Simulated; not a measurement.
# 1T-SrCl2 monolayer in a perpendicular field

Aim: how the 1T-SrCl2 monolayer screens a field along its normal, and what the field does to its bands. A positive field points along +c.

Calculated with an electronic-structure code; plane-wave DFT, PBE-D3(BJ), built-in PAW.

## Step 1: Starting point

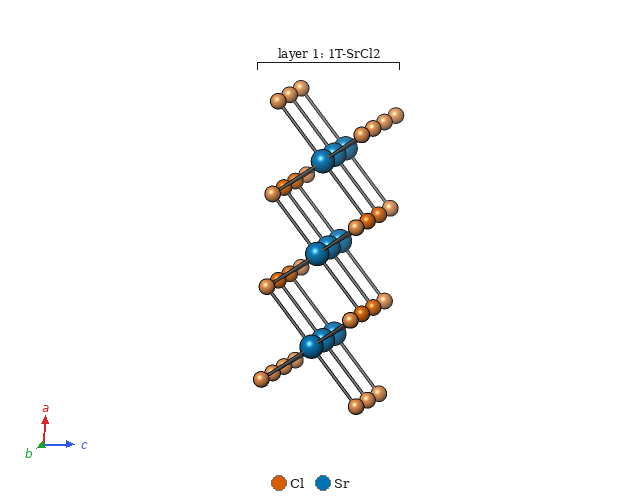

The cell as given, from the side, with the c axis across the page (chlorine orange, strontium blue). 2×2×1 cells are drawn. Some periodic images of atoms are drawn too.

The cell holds 3 atoms: 2 Cl and 1 Sr. Cell: a = 4.008 Å, b = 4.008 Å, c = 21.471 Å, α = 90.0°, β = 90.0°, γ = 120.0°. Vacuum lies along c.

Coordinates:

```cif
data_structure
_symmetry_space_group_name_H-M 'P 1'
_symmetry_Int_Tables_number 1
_cell_length_a 4.0081
_cell_length_b 4.0081
_cell_length_c 21.4708
_cell_angle_alpha 90.000
_cell_angle_beta 90.000
_cell_angle_gamma 120.000
_cell_volume 298.71
loop_
_atom_site_label
_atom_site_type_symbol
_atom_site_fract_x
_atom_site_fract_y
_atom_site_fract_z
_atom_site_occupancy
Cl1 Cl 0.66667 0.33333 0.41917 1
Sr2 Sr 0.00000 0.00000 0.50000 1
Cl3 Cl 0.33333 0.66667 0.58083 1
```

## Step 2: Relaxation

The starting cell is a guess, so the in-plane lattice and the atoms are relaxed first, with the slab cut off from its images along the normal. The program lengthens the vector along the normal by itself, so c and the volume that it reports differ from the typed ones.

input.yaml reads:

```yaml
crystal:
  lattice:
    - [4.008065, 0.0, 0.0]
    - [-2.0040325, 3.47108611, 0.0]
    - [0.0, 0.0, 21.4708469102]
  atoms:
    - { symbol: Cl, position: [0.6666666667, 0.3333333333, 0.419173032] }
    - { symbol: Sr, position: [0.0, 0.0, 0.5] }
    - { symbol: Cl, position: [0.3333333333, 0.6666666667, 0.580826968] }
  periodic: [true, true, false]
kpoints:
  mp_grid: { grid: [12, 12, 1] }
hamiltonian:
  xc: pbe
  dispersion: d3bj
scf:
  occupations: { method: fermi_dirac, width: 0.05 }
  convergence: { dr2_threshold: 1.0e-09 }
relax:
  f_tol: 0.004
  max_steps: 90
  cell: {}
output:
  write_potential: true
  write_density: true
  volumetric_format: npy
```

Launch:

```bash
dft run input.yaml --threads 2 --pin off --max-ram 3072MiB --backend cpu --events-out ev --progress --plain --runs-dir out
```

Numbers of over 12 decimals in the logs are rounded to 6 here.

The log of the run:

```text
Warning: crystal.periodic: the lattice vector that does not repeat stood 0.000° off the slab's normal, 21.471 Å along it as the deck builds it. The run solves the slab on a vector along the normal, 30.742 Å long, with every atom where it was (on the deck's vector they left 18.00 Å outside them, and the widest stretch free of ions among them is 1.74 Å). A fractional position that the run reports is one of the run's ce [...]
Warning: relax.cell: scf.convergence.dr2_threshold = 1e-9 eV is looser than the 1.65322305598e-10 eV advised for a relaxation that steers and ends on the stress (1e-10 eV for each atom of the cell: 3, times the square of relax.cell.stress_2d_tol = 0.05 N/m over 13.5 Å (the atoms' height at the walk's start and 5 Å past either face), 3.712e-2 GPa, over a crystal's default 0.05). What an SCF threshold leaves in a stress goes as its square root, and in the free energy as the threshold itself, and one threshold admits the most on a small cell: [figures from the program's tests cut] Set scf.convergence.dr2_threshold to 1.65322305598e-10 eV or tighter. [rest of the remark cut]
crystal.periodic: the lattice vector that does not repeat stood 0.000° off the slab's normal, 21.471 Å along it as the deck builds it. The run solves the slab on a vector along the normal, 30.742 Å long, with every atom where it was (on the deck's vector they left 18.00 Å outside them, and the widest stretch free of ions among them is 1.74 Å). A fractional position that the run reports is one of the run's cell, which [...]
Engine: dft, aarch64-unknown-linux-gnu
Pseudopotentials: kind: paw
Pseudopotential: Cl, paw, valence charge 7, recommended cutoff 420 eV (normal), Cl.paw
Pseudopotential: Sr, paw, valence charge 10, recommended cutoff 420 eV (normal), Sr.paw
Functional definition: PBE
  parameter kappa = 0.804
  parameter beta = 0.066725
  exchange = pbe_x(kappa = kappa, mu = beta*pi^2/3)
  correlation = pbe_c(beta = beta)
Crystal: 3 atoms, lattice volume = 427.689 Å³
Basis set: ecut = 420 eV, 8431 PW (Γ), exchange–correlation on 54×54×432 points (8 copies of the dense FFT grid, shifted against one another)
Bands: 16, of which v1, the nominal top of the filled ones, is band 12 counted from 1 (11 counted from 0)
Symmetry: 12 space group operations
Space group: P-3m1 (ITA 164), of the structure as read, at distance tolerance 7.5e-5 Å
k-points: 19 of 144
Non-local potential: Cl, projectors of the file, l = 0: 2, l = 1: 2, l = 2: 2
Non-local potential: Sr, projectors of the file, l = 0: 3, l = 1: 2, l = 2: 2
PAW form: soft (Blöchl's): semilocal exchange-correlation on the pseudo side does not see the compensation charge
PAW one-centre angular grid: Cl, 110 points (default); XC on 64 Gauss nodes
PAW one-centre angular grid: Sr, 110 points (default); XC on 64 Gauss nodes
Initial density: superposition of atomic densities (neutral atoms: chi_scale 0, normalization atom), corrected by the library's trained network
Initial wavefunctions: pseudopotential atomic-orbital guess
Functional: x = pbe(κ = 0.804, μ = 0.219515), c = pbe(β = 0.066725)
SCF iter   1: F=—  HF=-5710.660029 eV  |F-HF|=—  |Δ(HF+E_count)|=         —  Δρ=3.80e-4  dr2=4.33e-3  ethr=1.77e-3  ⟨swp⟩=20.5  Hψ=4163  notcnv=0
preconditioner: auto → none  [insulator: Δε(μ)=5.201 eV  Ē_g=13.841 eV  σ=0.050 eV  W_gap=1.00  n_scr=16 (ndim 8)  ℏωp=8.4 eV  f_vac=0.771  D(μ)=0.00/eV (n_scr^D=0)  ε∞_Penn≈1.4]
SCF iter   2: F=—  HF=-5710.663381 eV  |F-HF|=—  |Δ(HF+E_count)|=   3.35e-3  Δρ=4.79e-4  dr2=3.74e-3  ethr=1.81e-5  ⟨swp⟩=3.6  Hψ=933  notcnv=0
SCF iter   3: F=—  HF=-5710.662726 eV  |F-HF|=—  |Δ(HF+E_count)|=   6.55e-4  Δρ=1.60e-4  dr2=2.74e-4  ethr=1.56e-5  ⟨swp⟩=2.0  Hψ=422  notcnv=0
SCF iter   4: F=—  HF=-5710.663390 eV  |F-HF|=—  |Δ(HF+E_count)|=   6.64e-4  Δρ=7.62e-5  dr2=6.67e-5  ethr=1.14e-6  ⟨swp⟩=3.7  Hψ=730  notcnv=0
SCF iter   5: F=—  HF=-5710.663458 eV  |F-HF|=—  |Δ(HF+E_count)|=   6.84e-5  Δρ=2.09e-5  dr2=4.08e-6  ethr=2.78e-7  ⟨swp⟩=2.6  Hψ=535  notcnv=0
SCF iter   6: F=—  HF=-5710.663474 eV  |F-HF|=—  |Δ(HF+E_count)|=   1.52e-5  Δρ=8.77e-6  dr2=9.28e-7  ethr=1.70e-8  ⟨swp⟩=3.5  Hψ=621  notcnv=0
SCF iter   7: F=—  HF=-5710.663577 eV  |F-HF|=—  |Δ(HF+E_count)|=   1.03e-4  Δρ=1.75e-6  dr2=3.43e-8  ethr=3.87e-9  ⟨swp⟩=2.6  Hψ=484  notcnv=0
SCF iter   8: F=—  HF=-5710.663577 eV  |F-HF|=—  |Δ(HF+E_count)|=   5.73e-9  Δρ=7.49e-7  dr2=6.59e-9  ethr=1.43e-10  ⟨swp⟩=3.2  Hψ=737  notcnv=0
SCF iter   9: F=-5710.663577 eV  HF=-5710.663577 eV  |F-HF|=6.00e-11  |Δ(HF+E_count)|=   1.91e-9  Δρ=1.42e-7  dr2=5.14e-11  ethr=4.17e-12  ⟨swp⟩=9.8  Hψ=2757  notcnv=0
SCF 1 converged in 9 iterations: F = -5710.663577 eV  dr2 = 5.14e-11
  greatest PAW one-centre occupation: 0.987 electrons in one spin orbital (limit 2), on the Sr atom at site 1 (counted from 0), in its partial waves of l = 0
relax step   1: F+E_penalty+E_count = -5710.66357709 eV  Δ(F+E_penalty+E_count) = +0.000e0 eV  max|allowed force component| = 5.014e-1 eV/Å  Δτ_max = 0.0000 Å  P = +1.904 N/m  Ω = 427.689 Å³  fix = [c, alpha, beta]  reactions: c +0.000 N/m  (9 SCF iters, accepted)
Crystal: 3 atoms, lattice volume = 451.356 Å³
Basis set: ecut = 420 eV, 8743 PW (Γ), exchange–correlation on 54×54×432 points (8 copies of the dense FFT grid, shifted against one another)
Initial density: handed on by an earlier stage of this run
Initial wavefunctions: those handed on with the density
iter 1 solved again at ethr=5.43e-4 eV; its pass at ethr=3.10e-3 eV (dr2=1.30e-1 eV) is discarded
SCF iter   1: F=—  HF=-5710.873369 eV  |F-HF|=—  |Δ(HF+E_count)|=         —  Δρ=3.08e-3  dr2=1.39e-1  ethr=5.43e-4  ⟨swp⟩=2.5  Hψ=3423  notcnv=0
preconditioner: auto → none  [insulator: Δε(μ)=5.703 eV  Ē_g=13.984 eV  σ=0.050 eV  W_gap=1.00  n_scr=16 (ndim 8)  ℏωp=8.2 eV  f_vac=0.784  D(μ)=0.00/eV (n_scr^D=0)  ε∞_Penn≈1.3]
SCF iter   2: F=—  HF=-5710.839942 eV  |F-HF|=—  |Δ(HF+E_count)|=   3.34e-2  Δρ=1.76e-3  dr2=2.20e-2  ethr=5.43e-4  ⟨swp⟩=4.6  Hψ=739  notcnv=0  defer=1
SCF iter   3: F=—  HF=-5710.833592 eV  |F-HF|=—  |Δ(HF+E_count)|=   6.35e-3  Δρ=6.17e-4  dr2=1.41e-3  ethr=9.19e-5  ⟨swp⟩=3.4  Hψ=629  notcnv=0
SCF iter   4: F=—  HF=-5710.833524 eV  |F-HF|=—  |Δ(HF+E_count)|=   6.81e-5  Δρ=1.51e-4  dr2=8.30e-5  ethr=5.86e-6  ⟨swp⟩=2.7  Hψ=617  notcnv=0
SCF iter   5: F=—  HF=-5710.833530 eV  |F-HF|=—  |Δ(HF+E_count)|=   5.96e-6  Δρ=4.52e-5  dr2=5.42e-6  ethr=3.46e-7  ⟨swp⟩=3.4  Hψ=678  notcnv=0
SCF iter   6: F=—  HF=-5710.833527 eV  |F-HF|=—  |Δ(HF+E_count)|=   2.92e-6  Δρ=9.03e-6  dr2=2.02e-7  ethr=2.26e-8  ⟨swp⟩=2.7  Hψ=572  notcnv=0
[...]
SCF iter   4: F=—  HF=-5710.914227 eV  |F-HF|=—  |Δ(HF+E_count)|=   1.45e-5  Δρ=5.67e-5  dr2=9.09e-6  ethr=1.28e-6  ⟨swp⟩=2.4  Hψ=455  notcnv=0
SCF iter   5: F=—  HF=-5710.914235 eV  |F-HF|=—  |Δ(HF+E_count)|=   7.98e-6  Δρ=1.75e-5  dr2=1.76e-6  ethr=3.79e-8  ⟨swp⟩=3.2  Hψ=644  notcnv=0
SCF iter   6: F=—  HF=-5710.914339 eV  |F-HF|=—  |Δ(HF+E_count)|=   1.05e-4  Δρ=2.75e-6  dr2=2.74e-8  ethr=7.35e-9  ⟨swp⟩=2.8  Hψ=550  notcnv=0
SCF iter   7: F=—  HF=-5710.914339 eV  |F-HF|=—  |Δ(HF+E_count)|=   1.80e-8  Δρ=8.57e-7  dr2=4.19e-9  ethr=1.14e-10  ⟨swp⟩=2.7  Hψ=645  notcnv=0
SCF iter   8: F=-5710.914339 eV  HF=-5710.914339 eV  |F-HF|=6.46e-11  |Δ(HF+E_count)|=  9.84e-10  Δρ=1.73e-7  dr2=1.61e-10  ethr=4.17e-12  ⟨swp⟩=11.7  Hψ=2525  notcnv=0
SCF 3 converged in 8 iterations: F = -5710.914339 eV  dr2 = 1.61e-10
relax step   3: F+E_penalty+E_count = -5710.91433931 eV  Δ(F+E_penalty+E_count) = -8.070e-2 eV  max|allowed force component| = 1.428e-1 eV/Å  Δτ_max = 0.0730 Å  P = +1.442 N/m  Ω = 477.691 Å³  energy of the carried Pulay correction = -1.320e-4 eV  fix = [c, alpha, beta]  reactions: c +0.000 N/m  (8 SCF iters, accepted)
[...]
relax step   4: F+E_penalty+E_count = -5710.95748352 eV  Δ(F+E_penalty+E_count) = -4.314e-2 eV  max|allowed force component| = 5.117e-2 eV/Å  Δτ_max = 0.0613 Å  P = +0.231 N/m  Ω = 510.920 Å³  energy of the carried Pulay correction = -2.120e-4 eV  fix = [c, alpha, beta]  reactions: c +0.000 N/m  (7 SCF iters, accepted)
[...]
relax step   5: F+E_penalty+E_count = -5710.95857704 eV  Δ(F+E_penalty+E_count) = -1.094e-3 eV  max|allowed force component| = 1.589e-2 eV/Å  Δτ_max = 0.0002 Å  P = +0.039 N/m  Ω = 515.003 Å³  energy of the carried Pulay correction = -2.215e-4 eV  fix = [c, alpha, beta]  reactions: c +0.000 N/m  (6 SCF iters, accepted)
[...]
relax step   6: F+E_penalty+E_count = -5710.95864720 eV  Δ(F+E_penalty+E_count) = -7.016e-5 eV  max|allowed force component| = 1.414e-3 eV/Å  Δτ_max = 0.0037 Å  P = +0.001 N/m  Ω = 515.145 Å³  energy of the carried Pulay correction = -2.218e-4 eV  fix = [c, alpha, beta]  reactions: c +0.000 N/m  (6 SCF iters, accepted)
Basis set: ecut = 420 eV, 10129 PW (Γ), exchange–correlation on 60×60×432 points (8 copies of the dense FFT grid, shifted against one another)
Initial wavefunctions: pseudopotential atomic-orbital guess (no wavefunctions were taken with the density)
iter 1 solved again at ethr=5.35e-6 eV; its pass at ethr=3.10e-3 eV (dr2=1.28e-3 eV) is discarded
SCF iter   1: F=—  HF=-5710.959189 eV  |F-HF|=—  |Δ(HF+E_count)|=         —  Δρ=7.26e-5  dr2=3.08e-6  ethr=5.35e-6  ⟨swp⟩=4.3  Hψ=4775  notcnv=0
eigensolver tolerance schedule: the retry pair's looser diagonalisation over-reported the residual by 415.49 of it (diagonalisation noise at 2.55 of the residual, at the tolerance the schedule requests for it); recorded, not acted on — ethr = c·dr2/N_el stays at c = 1.0e-1
preconditioner: auto → none  [insulator: Δε(μ)=5.860 eV  Ē_g=13.817 eV  σ=0.050 eV  W_gap=1.00  n_scr=16 (ndim 8)  ℏωp=7.7 eV  f_vac=0.791  D(μ)=0.00/eV (n_scr^D=0)  ε∞_Penn≈1.3]
SCF iter   2: F=—  HF=-5710.959485 eV  |F-HF|=—  |Δ(HF+E_count)|=   2.96e-4  Δρ=3.66e-5  dr2=7.95e-7  ethr=1.28e-8  ⟨swp⟩=4.2  Hψ=873  notcnv=0
SCF iter   3: F=—  HF=-5710.959795 eV  |F-HF|=—  |Δ(HF+E_count)|=   3.10e-4  Δρ=6.50e-6  dr2=3.26e-7  ethr=3.31e-9  ⟨swp⟩=3.2  Hψ=641  notcnv=0
SCF iter   4: F=—  HF=-5710.959798 eV  |F-HF|=—  |Δ(HF+E_count)|=   2.99e-6  Δρ=1.47e-6  dr2=5.23e-9  ethr=1.36e-9  ⟨swp⟩=2.4  Hψ=470  notcnv=0
SCF iter   5: F=—  HF=-5710.959798 eV  |F-HF|=—  |Δ(HF+E_count)|=   2.68e-7  Δρ=6.51e-7  dr2=1.11e-9  ethr=4.17e-12  ⟨swp⟩=20.3  Hψ=3324  notcnv=0
SCF iter   6: F=-5710.959798 eV  HF=-5710.959798 eV  |F-HF|=9.76e-10  |Δ(HF+E_count)|=   2.39e-8  Δρ=1.67e-7  dr2=1.24e-10  ethr=4.17e-12  ⟨swp⟩=10.6  Hψ=2174  notcnv=0
SCF 7 converged in 6 iterations: F = -5710.959798 eV  dr2 = 1.24e-10
relax step   7: F+E_penalty+E_count = -5710.95979820 eV  Δ(F+E_penalty+E_count) = -1.151e-3 eV  max|allowed force component| = 1.222e-3 eV/Å  Δτ_max = 0.0000 Å  P = +0.016 N/m  Ω = 515.145 Å³  fix = [c, alpha, beta]  reactions: c +0.000 N/m  stress off target by 1.60e-2 N/m on what of the cell is left free  SCF on the basis re-selected at this cell (its energy is not comparable with the rows above)  (6 SCF iters)
basis re-selected at this cell: Δ(F+E_penalty+E_count) = -1.151e-3 eV, ΔP = +0.015 N/m vs the last step (what re-selecting the basis moved, of the pressure what is left beyond the Pulay correction that the steps carried, after the strain that the cell walked since its last selection, with what the two solves' SCF thresholds leave and, on support functions, any second-order correction that the steps lacked; it is no measure of the basis error at this ecutwfc). The dense FFT grid was sized anew with the basis: this SCF ran on 30×30×216 points, the steps before it on 27×27×216, so part of this shift can come from that change (see relax.cell in the input reference). [rest of the remark cut]
WARN: The output density's exchange-correlation potential varies sharply where the density is thin. Do not read a vacuum level from v_tot or v_xc, or from such a field of the output density. On a cell that repeats whose density bears no net charge and no dipole along the vacuum's axis use v_es (v_loc + v_h of the components); under efield.dipole_correction with no amplitude use v_es + v_field, which holds any externa [...]
SCF converged after 6 iterations
Free energy (F): -5710.959798 eV
Harris-Foulkes:  -5710.959798 eV  (|F-HF|=9.76e-10)
Internal energy: -5710.959798 eV  (E = F + TS)
E sigma→0 (E₀):  -5710.959798 eV
Fermi energy:    -4.991423 eV
--- Per-component energies (eV) ---
  E_band       = -399.374841
  E_kinetic    = 568.112881
  E_local      = -20787.803422  (includes V_loc(G=0)·N_el)
  E_nonlocal   = 258.944006
  E_hartree    = 10001.632918
  E_xc         = -388.623526
  E_vxc        = -407.355114  (∫ρ·V_xc dr)
  E_paw        = -4013.350723  (= ΣΔE_a)
  E_vpaw       = -34.538801  (= ΣTr[D̂ρ^β])
  E_aug_tail   = 0.000179  (compensation charges beyond the density's cutoff)
  E_ewald      = 8650.510253
  E_disp       = -0.382364  (pairwise vdW)
  E_smearing   = -0.000000  (= −TS)
  E_closure    = -0.000000  (closes the sum)
  Σ components = -5710.959798   (vs F -5710.959798, Δ=0.00e0)
--- Forces (eV/Å), atoms counted from 1 ---
  atom   1  Cl     0.00000000     0.00000000    -0.00122168
  atom   2  Sr     0.00000000     0.00000000     0.00000000
  atom   3  Cl    -0.00000000    -0.00000000     0.00122168
  max |Σ_I F_I| component: 0.00e0 eV/Å
--- 2D stress c σ (N/m, compression-positive) ---
        0.016045       0.000000      -0.000000
        0.000000       0.016045      -0.000000
       -0.000000      -0.000000       0.000000
  P = ½ c Tr σ = 0.0160 N/m
--- Band table (eV; the first three rows and the last of 19) ---
  k-point 0: bands = [... 8 lower, -8.9672, -8.1606, -8.1606, -8.1094, -2.1494, -1.0533, -1.0533, -0.8394]
  k-point 1: bands = [... 8 lower, -8.9515, -8.2322, -8.1825, -8.0801, -2.0060, -1.1595 (-1.1595°), -0.9710, -0.8096]
  k-point 2: bands = [... 8 lower, -8.9080, -8.3948, -8.2417, -8.0282, -1.6757 (-1.6757°), -1.2709 (-1.2709°), -0.7439, -0.7373]
  k-point 18: bands = [... 8 lower, -8.9878, -8.3985, -8.3713, -8.3713, -0.9485, -0.7151, -0.7151, 0.9657]
  ° read free of the cell's end (the report's vacuum.weakly_bound_levels)
--- Relaxed structure (6 steps of the walk, 6 accepted, 1 SCFs on fresh bases) ---
  F+E_penalty+E_count = -5710.95979820 eV   max|allowed force component| = 1.222e-3 eV/Å   (the final SCF, on the basis selected at the relaxed cell)
  cell:  # Å, volume = 515.1452 Å³
    - [4.398814, 0, 0]
    - [-2.199407, 3.809485, 0]
    - [0, 0, 30.741694]
  atoms:
    - { symbol: Cl, position: [0.666667, 0.333333, 0.303220] }
    - { symbol: Sr, position: [0, 0, 0.349214] }
    - { symbol: Cl, position: [0.333333, 0.666667, 0.395208] }
```

Elapsed: 41 s, on 2 threads of Arm Neoverse V2, shared host; peak memory 0.64 GiB; 68 s of CPU time.

Step by step:

| step | energy less that of the first step (eV) | largest force component (eV/Å) | volume (Å³) |
| --- | --- | --- | --- |
| 1 | 0.0000 | 0.5014 | 427.69 |
| 2 | -0.1701 | 0.1261 | 451.36 |
| 3 | -0.2508 | 0.1428 | 477.69 |
| 4 | -0.2939 | 0.0512 | 510.92 |
| 5 | -0.2950 | 0.0159 | 515.00 |
| 6 | -0.2951 | 0.0014 | 515.15 |
| 7* | -0.2962 | 0.0012 | 515.15 |

Relaxation steps marked * repeat the geometry before them on a plane-wave basis chosen anew for their cell, so energy and pressure can jump there.

The run keeps the 12 symmetry operations that it works with, so distortions that break them were not tested.

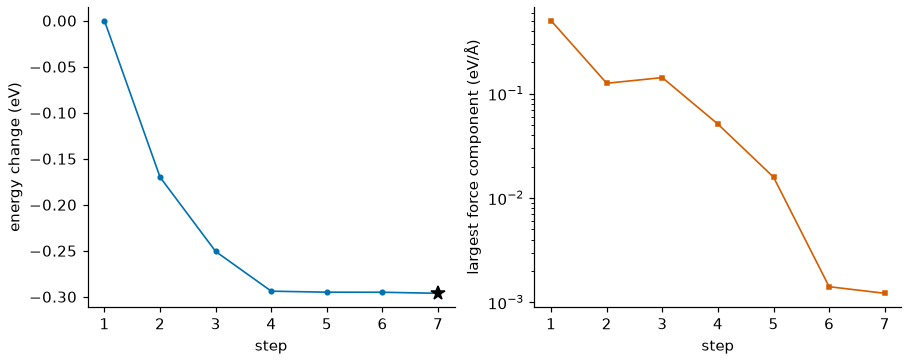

Energy and largest force along the relaxation. Stars mark steps on a basis chosen anew.

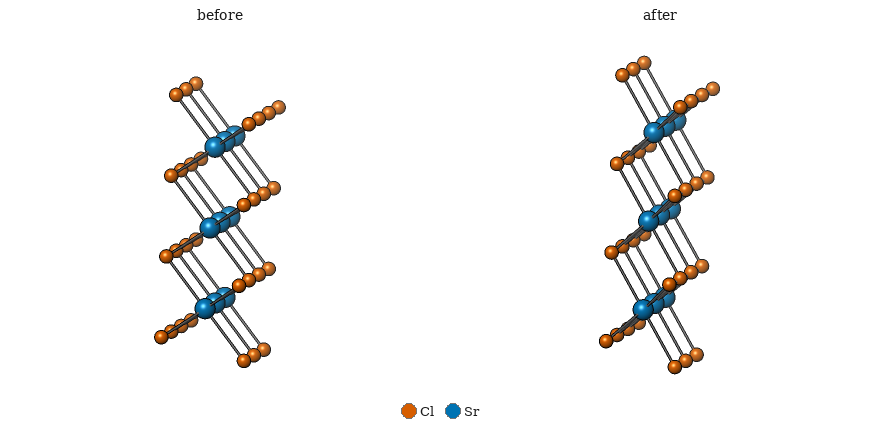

The structure before and after the relaxation, drawn at the same scale.

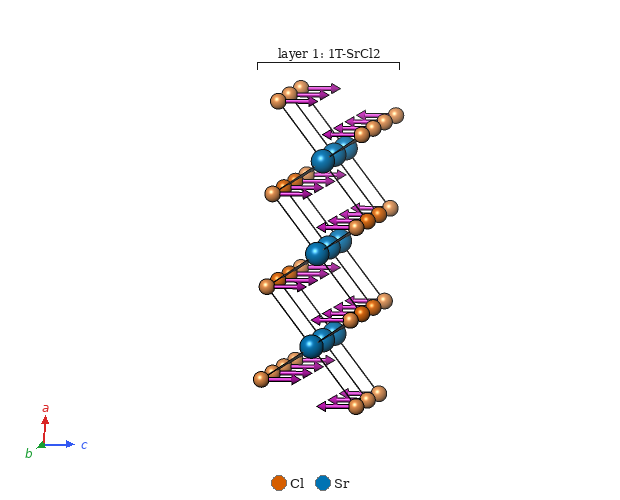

Displacements in the relaxation, exaggerated, measured against the changing cell; the longest in the cell stands for 0.32 Å. 2×2×1 cells are drawn. Some periodic images of atoms are drawn too.

| cell as run | before | after | change |
| --- | --- | --- | --- |
| a (Å) | 4.008 | 4.399 | +9.7 % |
| b (Å) | 4.008 | 4.399 | +9.7 % |

The atoms that moved most (Å, along periodic axes as changes of fractional coordinates times the final cell, across vacuum about the mean position):

| atom | dx | dy | dz | length |
| --- | --- | --- | --- | --- |
| Cl1 | 0.000 | 0.000 | 0.321 | 0.321 |
| Cl3 | 0.000 | 0.000 | -0.321 | 0.321 |

Final coordinates:

```xyz
3
Lattice="4.3988 0.0000 0.0000 -2.1994 3.8095 0.0000 0.0000 0.0000 30.7417" Properties=species:S:1:pos:R:3
Cl    2.1994    1.2698    9.3215
Sr    0.0000    0.0000   10.7354
Cl    0.0000    2.5397   12.1494
```

This step gave:

```yaml
gap_on_the_k_mesh: 5.860 eV
```

The lattice constant a goes from 4.008 to 4.399 Å.

(Part 1 of 4 ends here.)

[Logs are printed without paths, hosts, clocks, repeated set-up lines and the standing remarks that a program may print on its own settings, such as how far it seeks lower states.]

[Hosts, paths, dates, database ids (printed as entryN), source tags and the programs' standing remarks are cut or masked in the printed files.]

[Maps of the electrostatic potential energy from the program leave out the sawtooth potential of an applied field or a dipole correction, so their vacuum need not be flat; planar profiles and work functions include it.]
